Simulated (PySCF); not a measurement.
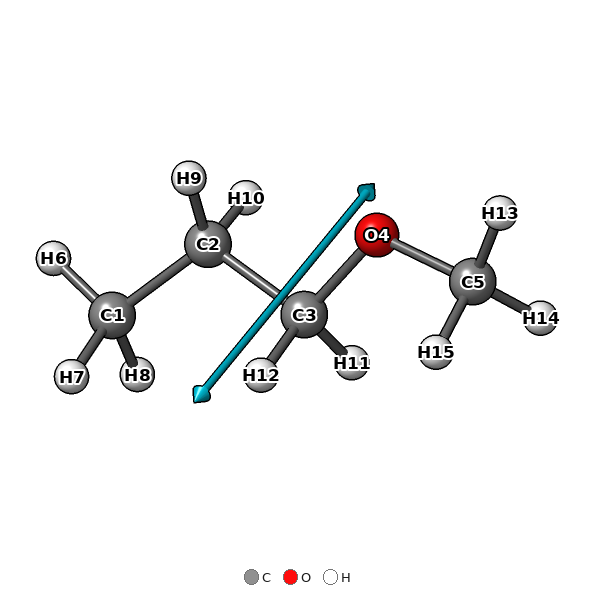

The double arrow shows the direction of the transition dipole to excited singlet state 4 (its length means nothing). Geometry: a frame of a GFN2-xTB molecular-dynamics simulation, not a minimum. Properties computed with TDDFT PBE0/def2-SVPD, vertical, gas phase, core orbitals frozen in the response (PySCF 2.14.0).

Question: Where does the transition lie, and how strong is it?

Answer: 8.06 eV (154 nm), oscillator strength 0.029, mainly HOMO → LUMO+3 (weight 0.90); transition dipole 0.97 D.

Timing: the TDDFT PBE0/def2-SVPD run behind this (15 atoms in its input) took 12 s of wall time on one thread of AMD EPYC 7B13, with a peak memory of 0.75 GiB. The host was shared with other jobs, which can slow a run.
